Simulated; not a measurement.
# Atomic calculation, with input and output: Bh

The neutral bohrium atom in the configuration [Rn] 5f14 6d5 7s2 (high spin). Computed at this level: scalar-relativistic Kohn-Sham, LDA (Slater exchange, Perdew-Wang correlation), spin-polarised, spherical densities, finite nucleus (the in-house radial solver).

### Input file
```
Z 107
configuration [Rn] 5f14 6d5 7s2
relativity scalar-relativistic
functional lda,pw
spin polarised
nucleus finite rms 5.9733 fm
c 137.035999084
max_iterations 87
```

Energies in input and log are in hartree, lengths in bohr (the nuclear radius in fm).

Launched within a batch (the task file carries these settings):
```bash
python <driver script> task.json out
```

### Output
```
1s      1   1.0000       -6237.90671433
2s      1   1.0000       -1241.86385311
2p      1   3.0000        -963.02791637
3s      1   1.0000        -328.28146563
3p      1   3.0000        -253.32988277
3d      1   5.0000        -203.15625135
4s      1   1.0000         -91.04274018
4p      1   3.0000         -66.73134037
4d      1   5.0000         -47.62815058
4f      1   7.0000         -29.19764573
5s      1   1.0000         -22.33253364
5p      1   3.0000         -14.33210102
5d      1   5.0000          -7.54066643
5f      1   7.0000          -1.32947000
6s      1   1.0000          -3.59923228
6p      1   3.0000          -1.63568847
6d      1   5.0000          -0.19911652
7s      1   1.0000          -0.29929164
1s      2   1.0000       -6237.90671080
2s      2   1.0000       -1241.85998662
2p      2   3.0000        -963.02434551
3s      2   1.0000        -328.27976720
3p      2   3.0000        -253.32815928
3d      2   5.0000        -203.15353150
4s      2   1.0000         -91.03948786
4p      2   3.0000         -66.72816243
4d      2   5.0000         -47.62450560
4f      2   7.0000         -29.19423741
5s      2   1.0000         -22.32547267
5p      2   3.0000         -14.32543907
5d      2   5.0000          -7.53306016
5f      2   7.0000          -1.31039310
6s      2   1.0000          -3.56220608
6p      2   3.0000          -1.56889016
6d      2   0.0000          -0.11564789
7s      2   1.0000          -0.23063516
Etot -41460.34176021947
Ekin 52854.8391774499
Encl -108712.58845072002
Eh 15003.40917471757
Exc -606.0016616669143
err 1.7921821993112715e-08
it 14
```

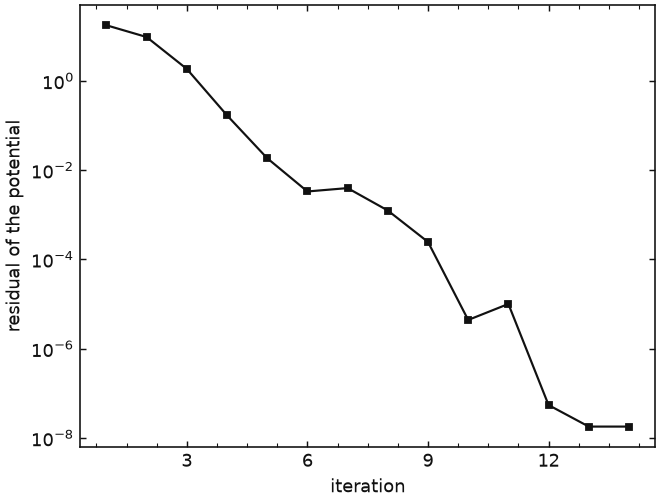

Figure 1. Convergence: residual of the potential against the iteration. The residual comes down, with one marked jump up, by a factor of about 2, at step 11. It goes from 18 to 1.8×10⁻⁸ in 14 steps.

### Orbitals

```tsv
orbital	occupation	energy (eV)	⟨r⟩ (bohr)	outer maximum (bohr)
1s up	1	−169742.1	0.01070	0.00595
1s down	1	−169742.1	0.01070	0.00595
2s up	1	−33792.8	0.04486	0.0375
2s down	1	−33792.7	0.04486	0.0375
2p up	3	−26205.3	0.04413	0.0339
2p down	3	−26205.2	0.04412	0.0339
3s up	1	−8933.0	0.1166	0.108
3s down	1	−8932.9	0.1166	0.108
3p up	3	−6893.5	0.1247	0.115
3p down	3	−6893.4	0.1247	0.115
3d up	5	−5528.2	0.1146	0.0947
3d down	5	−5528.1	0.1146	0.0947
4s up	1	−2477.4	0.2491	0.239
4s down	1	−2477.3	0.2491	0.239
4p up	3	−1815.9	0.2759	0.263
4p down	3	−1815.8	0.2759	0.263
4d up	5	−1296.0	0.2848	0.266
4d down	5	−1295.9	0.2848	0.266
4f up	7	−794.508	0.2721	0.225
4f down	7	−794.416	0.2720	0.225
5s up	1	−607.699	0.4962	0.479
5s down	1	−607.507	0.4962	0.479
5p up	3	−389.996	0.5695	0.543
5p down	3	−389.815	0.5694	0.543
5d up	5	−205.192	0.6492	0.600
5d down	5	−204.985	0.6488	0.600
6s up	1	−97.940	1.054	0.976
6s down	1	−96.933	1.049	0.973
6p up	3	−44.509	1.336	1.19
6p down	3	−42.692	1.325	1.18
5f up	7	−36.177	0.8336	0.687
5f down	7	−35.658	0.8277	0.686
7s up	1	−8.144	2.826	2.41
7s down	1	−6.276	2.990	2.48
6d up	5	−5.418	2.174	1.67
6d down	0	−3.147	2.306	1.66
```

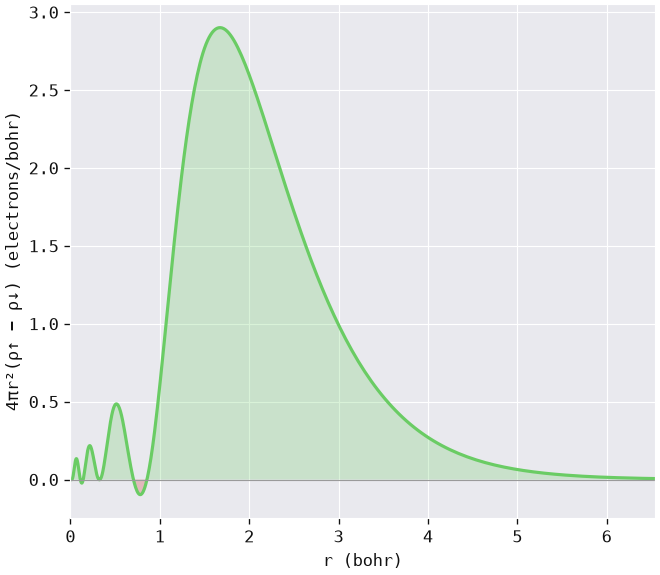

Figure 2. The radial spin density. The curve integrates to 5 unpaired electrons, held by 6d (+5). Its largest value, 2.90 electrons/bohr, lies near r = 1.7 bohr. Regions of the opposite sign hold 0.010 electrons in all, from the polarisation of filled shells.

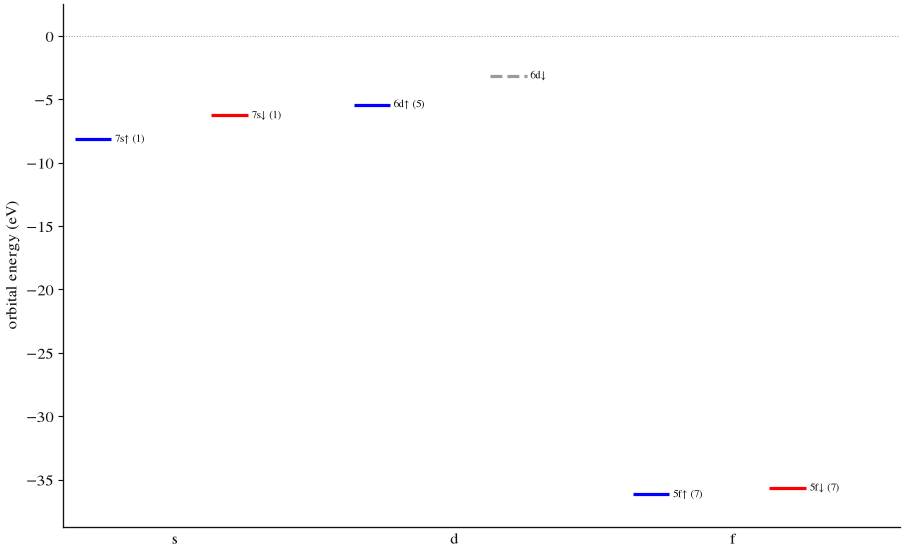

Figure 3. The outer levels are drawn by angular momentum (occupations in brackets, up spins at the left of each column and down spins at the right, empty levels dashed). The highest occupied level is 6d up at −5.42 eV. From the top down the occupied levels run 6d up (−5.42 eV), 7s down (−6.28 eV), 7s up (−8.14 eV), 5f down (−35.7 eV), 5f up (−36.2 eV). The lowest empty level drawn is 6d down at −3.15 eV. The largest exchange splitting (down less up) among the shells drawn in both spins is that of 6d, 2.27 eV.

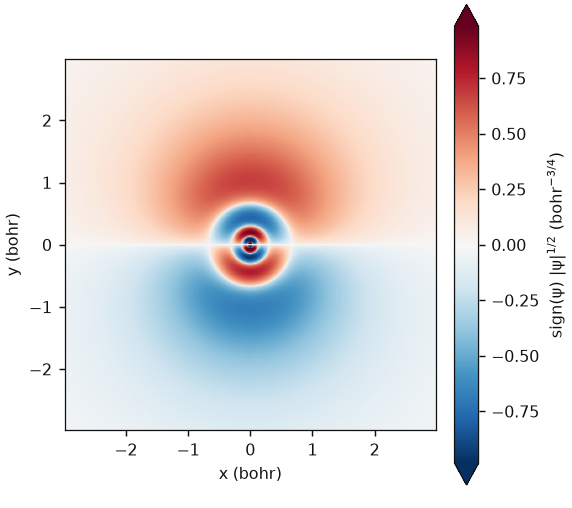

Figure 4. The 6p(y) orbital of down spin. The radial function comes from the spherical calculation and is multiplied by a real spherical harmonic; the overall sign is chosen so that the largest lobe of P(r) is positive; at the scalar-relativistic level it is the large component. In the xy plane through the nucleus, the colour gives the signed square root of ψ. It has the nodal plane xz and 4 radial nodes, at r = 0.0484, 0.137, 0.308 and 0.670 bohr. The outermost maximum of P² lies at 1.18 bohr, ⟨r⟩ = 1.32 bohr, 90 % of the charge lies within 1.91 bohr, and the eigenvalue is −42.7 eV, with 3 electrons in the shell for this spin.

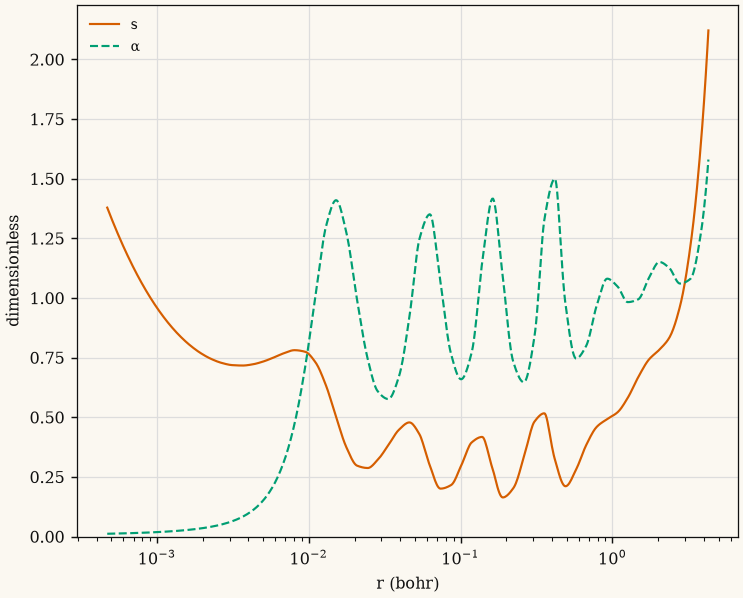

Figure 5. The reduced density gradient s and the kinetic indicator α = (τ − τW)/τunif, the ingredients of GGAs and meta-GGAs. s starts near 1.38 at the inner end, has maxima between the shells at r = 0.0080 bohr (0.78), 0.046 bohr (0.48), 0.14 bohr (0.42) and 0.35 bohr (0.52), and grows in the tail, to 2.1 at 4.3 bohr. α peaks at r = 0.015 bohr (1.4), 0.063 bohr (1.4), 0.16 bohr (1.4), 0.42 bohr (1.5), 0.93 bohr (1.1) and 2.0 bohr (1.2), where shells overlap, and is small where one s orbital dominates. In the tail α rises again, to 1.6 at the end, as it does where the highest occupied level has l > 0.

### Results in brief

- outcome: converged
- total energy: −41460.3418 hartree
- kinetic energy: 52854.8392 hartree
- electron–nucleus energy: −108712.5885 hartree
- Hartree energy: 15003.4092 hartree
- exchange–correlation energy: −606.001662 hartree
- radius at density 0.001 e/bohr³: 4.69 bohr
- SCF iterations: 14
- hardware: 1 thread of Arm Neoverse N1, 69 GiB of memory available, shared host

Time and hardware: the run behind this needed 0.47 s on one thread of Arm Neoverse N1. The machine was shared with other jobs.
